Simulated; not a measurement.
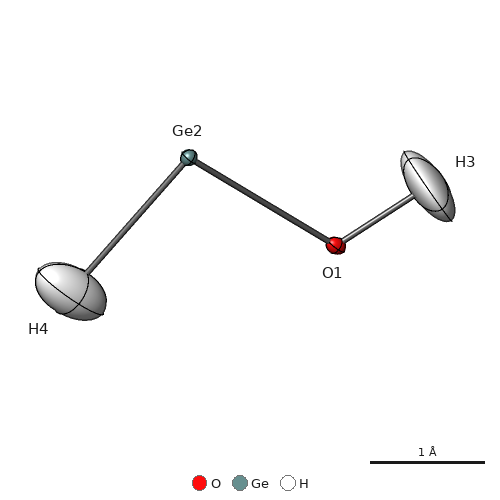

Displacement ellipsoids at the 50 % level, enlarged 1.5 times, from the internal vibrations of the free molecule (harmonic, no overall translation or rotation; no half-axis is drawn under 0.075 Å). Vibrations computed with RKS PBE0-D4/def2-TZVP. Temperature: 600 K.

Question. Which atom has the largest mean-square displacement?

Answer. H3, with U_eq = 0.0191 Å².

Question. Does H3 move more along its bond or across it?

Answer. Across it: the root-mean-square amplitude is 0.066 Å along the bond and up to 0.172 Å across, since bending and torsion are softer than stretching.

List U_eq and the three principal root-mean-square amplitudes for each kind of atom.

```json
{"atom": "O1", "U_eq (Å²)": "0.00070", "rms amplitudes (Å)": "0.012, 0.013, 0.042"}
{"atom": "Ge2", "U_eq (Å²)": "0.00004", "rms amplitudes (Å)": "0.001, 0.003, 0.010"}
{"atom": "H3", "U_eq (Å²)": "0.0191", "rms amplitudes (Å)": "0.066, 0.152, 0.172"}
{"atom": "H4", "U_eq (Å²)": "0.0154", "rms amplitudes (Å)": "0.094, 0.097, 0.167"}
```

The PBE0-D4/def2-TZVP vibrational analysis behind this (4 atoms in its input) needed 14 s on 2 threads of AMD EPYC 7R13. Command: `dft run in.yaml --threads 2 --pin off --events-out ev --progress --plain --max-ram 20480MiB --backend cpu`. The host was shared, so the time is rough. The program was a development build.
